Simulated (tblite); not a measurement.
## Run report: C₅H₁₄BNSi₂, geometry relaxation (part 1 of 2)

- system: C₅H₁₄BNSi₂
- method: GFN2-xTB geometry optimisation, gas phase (tblite 0.8.0)

It belongs to a series of runs on one base structure; here: H on Si replaced by BMe2.

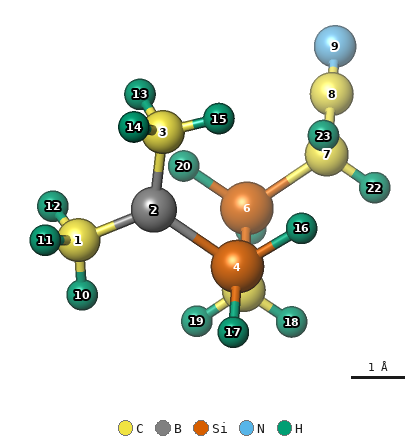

Fig. 1: The starting structure (ball-and-stick view, seen at a tilt; atoms are numbered from 1 in the order of the input).

### The input
```
{"job": {"kind": "relax", "xc": "GFN2-xTB", "basis": "xTB"}, "charge": 0, "multiplicity": 1}
C     -2.653800    -0.887000    -0.707900
B     -1.803200     0.050600     0.239100
C     -1.964700     1.620700     0.187700
Si    -0.467900    -0.732700     1.423600
C      0.816000    -1.673200     0.447100
Si     1.664100    -0.538600    -0.784900
C      2.551500     0.850400     0.106500
C      3.296600     1.664800    -0.851600
N      3.880600     2.300500    -1.618100
H     -2.406500    -1.952000    -0.542000
H     -3.743300    -0.737600    -0.492400
H     -2.462300    -0.619200    -1.762400
H     -1.756800     1.978700    -0.833700
H     -3.014000     1.890000     0.444600
H     -1.284500     2.129300     0.897100
H      0.184000     0.317300     2.230200
H     -1.133900    -1.668900     2.355200
H      1.571600    -2.103600     1.130400
H      0.321800    -2.492500    -0.107800
H      0.682200     0.029500    -1.702700
H      2.646900    -1.313000    -1.544800
H      3.256000     0.421000     0.851800
H      1.814800     1.492500     0.645400
```

The first line tells a small driver script what to run in tblite; the rest is the geometry in Å.

Run on 1 CPU thread, shared host.

Command:
```bash
OMP_NUM_THREADS=1 python <driver script> task.json out
```

### Output
```
step      E/eV     max force
  0    -690.36604    1.419
  1    -690.47869    2.246
  2    -690.43781    4.634
  3    -690.55199    0.441
  4    -690.56677    0.359
  5    -690.58876    0.397
  6    -690.59674    0.198
  7    -690.60828    0.241
  8    -690.61547    0.300
  9    -690.62160    0.196
 10    -690.62642    0.146
 11    -690.63110    0.126
 12    -690.63460    0.158
 13    -690.63694    0.109
 14    -690.63861    0.087
 15    -690.63990    0.086
 16    -690.64090    0.073
 17    -690.64185    0.080
 18    -690.64302    0.095
 19    -690.64439    0.075
 20    -690.64559    0.073
 21    -690.64642    0.079
 22    -690.64707    0.064
 23    -690.64769    0.069
 24    -690.64822    0.048
 25    -690.64857    0.041
 26    -690.64880    0.040
 27    -690.64901    0.045
 28    -690.64917    0.035
 29    -690.64927    0.019
 30    -690.64933    0.018
 31    -690.64938    0.024
 32    -690.64945    0.028
 33    -690.64952    0.021
 34    -690.64958    0.020
 35    -690.64964    0.020
 36    -690.64971    0.030
 37    -690.64978    0.034
 38    -690.64985    0.026
 39    -690.64993    0.023
 40    -690.65002    0.028
 41    -690.65013    0.030
 42    -690.65023    0.029
 43    -690.65032    0.020
 44    -690.65041    0.029
 45    -690.65050    0.030
 46    -690.65058    0.024
 47    -690.65063    0.015
 48    -690.65067    0.014
 49    -690.65071    0.020
 50    -690.65075    0.019
 51    -690.65078    0.014
 52    -690.65080    0.010
 53    -690.65082    0.014
 54    -690.65085    0.016
 55    -690.65089    0.020
 56    -690.65093    0.015
 57    -690.65098    0.017
 58    -690.65103    0.015
 59    -690.65109    0.026
 60    -690.65116    0.030
 61    -690.65123    0.021
 62    -690.65129    0.015
 63    -690.65134    0.017
 64    -690.65142    0.027
 65    -690.65152    0.031
 66    -690.65162    0.023
 67    -690.65168    0.017
 68    -690.65172    0.017
 69    -690.65178    0.024
 70    -690.65188    0.033
 71    -690.65198    0.030
 72    -690.65205    0.019
 73    -690.65210    0.019
 74    -690.65213    0.017
 75    -690.65218    0.026
 76    -690.65223    0.026
 77    -690.65227    0.016
 78    -690.65231    0.015
 79    -690.65235    0.016
 80    -690.65239    0.021
 81    -690.65244    0.019
 82    -690.65247    0.012
 83    -690.65250    0.013
 84    -690.65254    0.019
 85    -690.65262    0.034
 86    -690.65273    0.043
 87    -690.65287    0.036
 88    -690.65300    0.024
 89    -690.65311    0.026
 90    -690.65324    0.032
 91    -690.65344    0.048
 92    -690.65374    0.051
 93    -690.65411    0.044
 94    -690.65451    0.047
 95    -690.65496    0.068
 96    -690.65473    0.151
 97    -690.65573    0.095
 98    -690.65625    0.042
 99    -690.65688    0.037
100    -690.65736    0.221
101    -690.65878    0.085
102    -690.65955    0.071
103    -690.65846    0.335
104    -690.66199    0.076
105    -690.66289    0.107
106    -690.65864    0.488
107    -690.66472    0.057
108    -690.66550    0.098
109    -690.66717    0.204
110    -690.66877    0.098
111    -690.67006    0.106
112    -690.67185    0.060
113    -690.67281    0.071
114    -690.67384    0.071
115    -690.67488    0.054
116    -690.67562    0.055
117    -690.67612    0.057
118    -690.67684    0.053
119    -690.67762    0.058
120    -690.67836    0.052
121    -690.67901    0.052
122    -690.67955    0.046
123    -690.67992    0.051
124    -690.68019    0.028
125    -690.68035    0.026
126    -690.68052    0.028
127    -690.68066    0.026
128    -690.68079    0.022
129    -690.68088    0.022
130    -690.68096    0.020
131    -690.68106    0.023
132    -690.68117    0.025
133    -690.68126    0.023
134    -690.68133    0.019
135    -690.68141    0.021
136    -690.68152    0.023
137    -690.68165    0.024
138    -690.68179    0.029
139    -690.68196    0.033
140    -690.68219    0.031
141    -690.68250    0.035
142    -690.68278    0.031
143    -690.68295    0.026
144    -690.68306    0.023
145    -690.68316    0.022
146    -690.68329    0.025
147    -690.68345    0.025
148    -690.68361    0.026
149    -690.68374    0.021
150    -690.68384    0.019
151    -690.68393    0.018
152    -690.68402    0.020
153    -690.68413    0.023
154    -690.68426    0.022
155    -690.68439    0.019
156    -690.68451    0.020
157    -690.68463    0.026
158    -690.68475    0.025
159    -690.68486    0.018
160    -690.68495    0.017
161    -690.68501    0.016
162    -690.68508    0.018
163    -690.68515    0.016
164    -690.68522    0.018
165    -690.68530    0.018
166    -690.68536    0.017
167    -690.68541    0.013
168    -690.68546    0.016
169    -690.68552    0.017
170    -690.68559    0.015
171    -690.68566    0.019
172    -690.68572    0.018
173    -690.68579    0.018
174    -690.68587    0.019
175    -690.68597    0.020
176    -690.68604    0.016
177    -690.68609    0.013
178    -690.68611    0.014
179    -690.68615    0.014
180    -690.68619    0.014
181    -690.68623    0.012
182    -690.68625    0.011
183    -690.68628    0.010
184    -690.68632    0.015
185    -690.68636    0.017
186    -690.68640    0.013
187    -690.68642    0.011
188    -690.68644    0.013
189    -690.68647    0.014
190    -690.68651    0.018
191    -690.68655    0.016
192    -690.68659    0.012
193    -690.68661    0.010
194    -690.68663    0.008
```

### Trajectory as extended XYZ (Å, eV, eV/Å), 10 of the 195 frames kept, from step=0 to step=194
```
23
Properties=species:S:1:pos:R:3:forces:R:3 step=0 energy=-690.36604
C    -2.6538   -0.8870   -0.7079   -0.3530   0.0780   0.2560
B    -1.8032    0.0506    0.2391    0.1090   0.0700  -0.1860
C    -1.9647    1.6207    0.1877   -0.2590  -0.0150   0.1490
Si   -0.4679   -0.7327    1.4236   -1.0170   0.3290   0.6240
C     0.8160   -1.6732    0.4471    0.6050  -0.7520  -0.0850
Si    1.6641   -0.5386   -0.7849   -0.0970  -0.6760  -0.6980
C     2.5515    0.8504    0.1065    0.7290   1.1890   0.2620
C     3.2966    1.6648   -0.8516    0.0710   0.1210   0.1000
N     3.8806    2.3005   -1.6181   -0.7040  -0.7670   0.8780
H    -2.4065   -1.9520   -0.5420   -0.3230   0.5130  -0.3380
H    -3.7433   -0.7376   -0.4924    0.8430  -0.2320  -0.4330
H    -2.4623   -0.6192   -1.7624   -0.3180  -0.2880   0.4530
H    -1.7568    1.9787   -0.8337   -0.2020   0.0850   0.4710
H    -3.0140    1.8900    0.4446    0.7370   0.0760  -0.2740
H    -1.2845    2.1293    0.8971   -0.4920  -0.0600  -0.4810
H     0.1840    0.3173    2.2302    0.1740  -0.1250   0.1920
H    -1.1339   -1.6689    2.3552    0.2090  -0.0430   0.1470
H     1.5716   -2.1036    1.1304   -0.4290  -0.0240  -0.3970
H     0.3218   -2.4925   -0.1078    0.4030   0.3250   0.3880
H     0.6822    0.0295   -1.7027   -0.1070   0.1170  -0.1320
H     2.6469   -1.3130   -1.5448    0.1180  -0.0080  -0.1040
H     3.2560    0.4210    0.8518   -0.3290   0.4150  -0.4220
H     1.8148    1.4925    0.6454    0.6300  -0.3300  -0.3710
23
Properties=species:S:1:pos:R:3:forces:R:3 step=22 energy=-690.64707
C    -2.6637   -0.8513   -0.7025   -0.0020   0.0040   0.0020
B    -1.8060    0.0561    0.2618    0.0140  -0.0180   0.0560
C    -1.9938    1.6170    0.1595   -0.0070   0.0040  -0.0010
Si   -0.5133   -0.7404    1.5070    0.0360  -0.0340   0.0400
C     0.8238   -1.6487    0.4607   -0.0010  -0.0010   0.0190
Si    1.6903   -0.5773   -0.8369   -0.0230  -0.0570   0.0070
C     2.5743    0.8501    0.0941   -0.0060   0.0100  -0.0060
C     3.2959    1.6645   -0.8243    0.0010   0.0080  -0.0270
N     3.8624    2.2973   -1.5927   -0.0010   0.0030   0.0130
H    -2.4691   -1.9177   -0.6070   -0.0170  -0.0010  -0.0200
H    -3.7303   -0.7006   -0.5329   -0.0080  -0.0030   0.0110
H    -2.5001   -0.5804   -1.7457    0.0090  -0.0050  -0.0110
H    -1.8134    1.9713   -0.8554    0.0040   0.0210  -0.0060
H    -3.0245    1.8952    0.3817   -0.0110   0.0170  -0.0020
H    -1.3552    2.1903    0.8285   -0.0110   0.0260  -0.0200
H     0.2275    0.1972    2.3845   -0.0200  -0.0030  -0.0230
H    -1.0264   -1.7475    2.4603   -0.0180  -0.0060  -0.0310
H     1.5517   -2.0929    1.1384    0.0330   0.0190  -0.0310
H     0.3452   -2.4844   -0.0491    0.0080   0.0300  -0.0050
H     0.7130    0.0226   -1.7590    0.0270  -0.0120   0.0130
H     2.6992   -1.3161   -1.6064   -0.0030  -0.0070   0.0080
H     3.2698    0.4556    0.8361   -0.0170  -0.0050  -0.0060
H     1.8380    1.4672    0.6094    0.0120   0.0100   0.0200
23
Properties=species:S:1:pos:R:3:forces:R:3 step=43 energy=-690.65032
C    -2.6686   -0.8403   -0.6916    0.0010  -0.0010  -0.0040
B    -1.8054    0.0640    0.2729   -0.0050  -0.0050   0.0040
C    -2.0005    1.6251    0.1593    0.0040  -0.0020  -0.0050
Si   -0.5141   -0.7518    1.5098    0.0090  -0.0140  -0.0060
C     0.8347   -1.6476    0.4676    0.0110   0.0070  -0.0060
Si    1.6973   -0.5874   -0.8391    0.0120   0.0110   0.0020
C     2.5744    0.8521    0.0830    0.0000  -0.0040  -0.0040
C     3.2906    1.6732   -0.8347   -0.0020   0.0020   0.0170
N     3.8579    2.3171   -1.5931   -0.0110  -0.0070  -0.0040
H    -2.4791   -1.9081   -0.6020   -0.0100  -0.0010   0.0000
H    -3.7351   -0.6866   -0.5219    0.0050   0.0000   0.0070
H    -2.5027   -0.5680   -1.7345    0.0010   0.0020  -0.0030
H    -1.8161    1.9682   -0.8593    0.0040   0.0070  -0.0030
H    -3.0342    1.9030    0.3702    0.0080   0.0010   0.0040
H    -1.3680    2.2138    0.8207   -0.0070   0.0000   0.0040
H     0.2097    0.1705    2.4143    0.0020   0.0000  -0.0090
H    -1.0495   -1.7812    2.4250   -0.0090  -0.0070  -0.0010
H     1.5763   -2.0789    1.1389   -0.0100   0.0030   0.0100
H     0.3672   -2.4900   -0.0408   -0.0100   0.0090   0.0150
H     0.7300   -0.0024   -1.7786    0.0090  -0.0050   0.0050
H     2.7131   -1.3410   -1.5856    0.0000   0.0080   0.0010
H     3.2745    0.4566    0.8203    0.0010   0.0030  -0.0110
H     1.8428    1.4665    0.6094   -0.0010  -0.0070  -0.0140
23
Properties=species:S:1:pos:R:3:forces:R:3 step=65 energy=-690.65152
C    -2.6883   -0.8276   -0.6926    0.0030   0.0050   0.0050
B    -1.8023    0.0641    0.2630    0.0010   0.0050   0.0100
C    -1.9882    1.6279    0.1632    0.0030  -0.0080  -0.0010
Si   -0.5164   -0.7654    1.4975   -0.0250   0.0190  -0.0020
C     0.8529   -1.6526    0.4776    0.0110   0.0010  -0.0110
Si    1.7253   -0.6026   -0.8311   -0.0070  -0.0100  -0.0200
C     2.5759    0.8576    0.0804   -0.0060  -0.0050  -0.0030
C     3.2655    1.6863   -0.8496   -0.0030   0.0020  -0.0010
N     3.8075    2.3328   -1.6239    0.0080   0.0130  -0.0110
H    -2.5155   -1.8985   -0.6064    0.0030   0.0020   0.0000
H    -3.7494   -0.6572   -0.5063   -0.0020   0.0000  -0.0020
H    -2.5328   -0.5564   -1.7372   -0.0010   0.0030  -0.0030
H    -1.7846    1.9807   -0.8487    0.0020   0.0010   0.0040
H    -3.0237    1.9089    0.3607    0.0100   0.0040  -0.0050
H    -1.3636    2.2068    0.8411   -0.0050  -0.0070  -0.0050
H     0.1846    0.1478    2.4286    0.0090  -0.0030  -0.0110
H    -1.0751   -1.8050    2.3866   -0.0010  -0.0150   0.0130
H     1.5876   -2.0720    1.1636   -0.0020  -0.0060   0.0030
H     0.3932   -2.5023   -0.0252    0.0090  -0.0030  -0.0030
H     0.7637   -0.0367   -1.7887    0.0070  -0.0090   0.0100
H     2.7570   -1.3520   -1.5620   -0.0130   0.0100   0.0190
H     3.2894    0.4838    0.8153    0.0050  -0.0020   0.0060
H     1.8324    1.4586    0.6041   -0.0070   0.0040   0.0080
23
Properties=species:S:1:pos:R:3:forces:R:3 step=86 energy=-690.65273
C    -2.7168   -0.8065   -0.6974    0.0010  -0.0040  -0.0060
B    -1.8057    0.0573    0.2603   -0.0080   0.0050  -0.0130
C    -1.9568    1.6253    0.1691    0.0050   0.0010   0.0010
Si   -0.5245   -0.7887    1.4876    0.0110  -0.0080  -0.0030
C     0.8662   -1.6699    0.4898    0.0090   0.0060  -0.0060
Si    1.7488   -0.6222   -0.8149   -0.0200  -0.0340  -0.0170
C     2.5620    0.8729    0.0737   -0.0060  -0.0070   0.0090
C     3.2136    1.7148   -0.8719    0.0020   0.0090  -0.0130
N     3.7249    2.3720   -1.6582   -0.0030   0.0010   0.0050
H    -2.5592   -1.8813   -0.6342    0.0120  -0.0010   0.0110
H    -3.7733   -0.6257   -0.4941    0.0060   0.0050   0.0070
H    -2.5731   -0.5187   -1.7395    0.0010   0.0060   0.0030
H    -1.6996    1.9765   -0.8315    0.0000   0.0010   0.0070
H    -2.9908    1.9358    0.3250    0.0080  -0.0040  -0.0150
H    -1.3436    2.1829    0.8742    0.0000   0.0040   0.0010
H     0.1757    0.1233    2.4211   -0.0050   0.0020   0.0030
H    -1.0844   -1.8329    2.3708   -0.0040  -0.0060   0.0120
H     1.5945   -2.0749    1.1916   -0.0020   0.0020  -0.0010
H     0.4258   -2.5312   -0.0111    0.0060   0.0170  -0.0080
H     0.7940   -0.0972   -1.8013    0.0050  -0.0020   0.0030
H     2.8115   -1.3664   -1.5053   -0.0150   0.0090   0.0070
H     3.2967    0.5265    0.8008    0.0160  -0.0050   0.0130
H     1.8097    1.4553    0.6054   -0.0190   0.0060   0.0010
```

Time and hardware: the GFN2-xTB geometry optimisation behind this (23 atoms in its input) took 1.7 s of wall time on one thread of Arm Neoverse V2, with a peak memory of 0.18 GiB. The machine was shared, so the time is rough.
